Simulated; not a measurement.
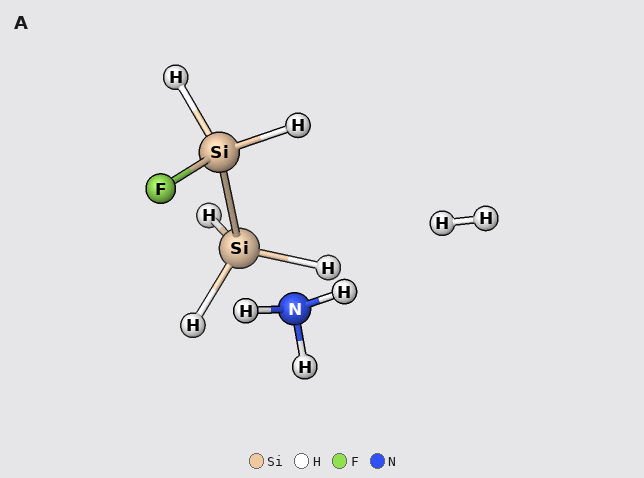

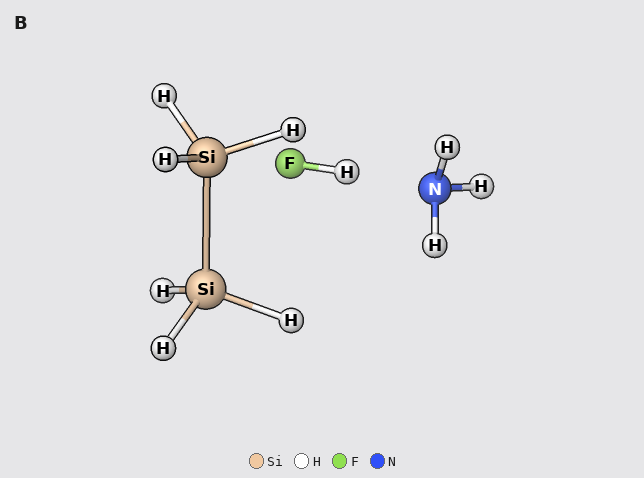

2 stationary structures of one formula. Geometries: PBE0-D4/def2-TZVP. Electronic energies: CCSD(T)/CBS (MP2 limit from def2-TZVPP and def2-QZVPP plus CCSD(T) − MP2), without zero-point energy. Each is one conformer, not always the lowest.

### Which is lowest in energy, and by how much?

A is lowest; B lies 0.574 eV above it (a minimum).

Give E(B) − E(A) in eV at these levels too: PBE0-D4/def2-TZVP; PBE0-D4/def2-SVP; r2SCAN-D4/def2-TZVPP; BLYP-D4/def2-TZVPP; SPW92 (LDA)/def2-TZVPP; ωB97M-V/def2-SVP; SPW92 (LDA)/def2-SVP; ωB97M-V/def2-TZVPP.

```csv
level,E(B) − E(A) (eV)
PBE0-D4/def2-TZVP,+0.456
PBE0-D4/def2-SVP,+0.205
r2SCAN-D4/def2-TZVPP,+0.510
BLYP-D4/def2-TZVPP,+0.541
SPW92 (LDA)/def2-TZVPP,+0.197
ωB97M-V/def2-SVP,+0.316
SPW92 (LDA)/def2-SVP,+0.018
ωB97M-V/def2-TZVPP,+0.554
```

Run times: 16 of the runs behind this (inputs of 14 atoms) took 0.3 to 77 s of wall time each (median 1.5 s), on 8 threads of Arm Neoverse V2. The hosts were shared, so the times are rough. The program was a development build.
